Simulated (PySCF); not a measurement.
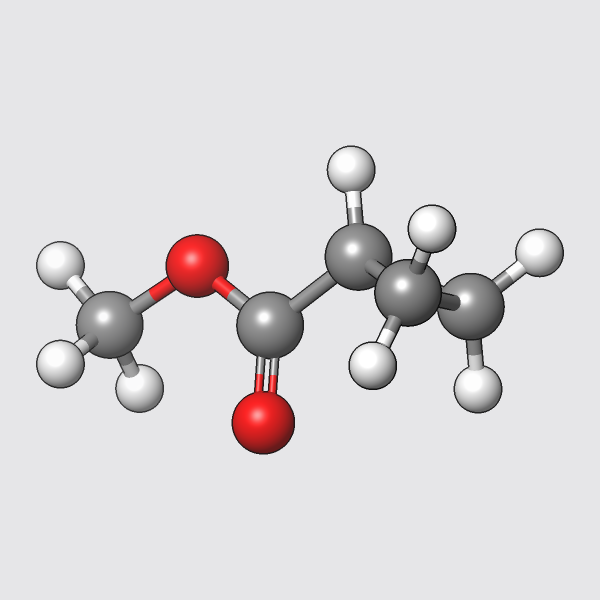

A ball-and-stick model of a molecule. Multiple sticks mark multiple bonds (one Kekulé form). Colours: carbon grey, oxygen red, hydrogen white.

Computed geometry: PBE0-D3(BJ)/def2-SVP optimisation. No frequency run is at hand to confirm it as a minimum.

**What is the molecular formula?**

C5H8O2, 15 atoms: 5 carbon, 8 hydrogen and 2 oxygen.

**How many bonds of each kind are drawn?**

8 C–H, 4 C–C, 3 C–O.

**Give a SMILES string for it.**

COC(=O)C1CC1

**Does it have rings?**

Independent rings (smallest set): 1 of 3 members.

**Name some functional groups or characteristic bonds that it holds.**

Among them: ester.

Cost: the PBE0-D3(BJ)/def2-SVP geometry optimisation behind this (15 atoms in its input) took 67 s of wall time on one thread (processor not recorded).
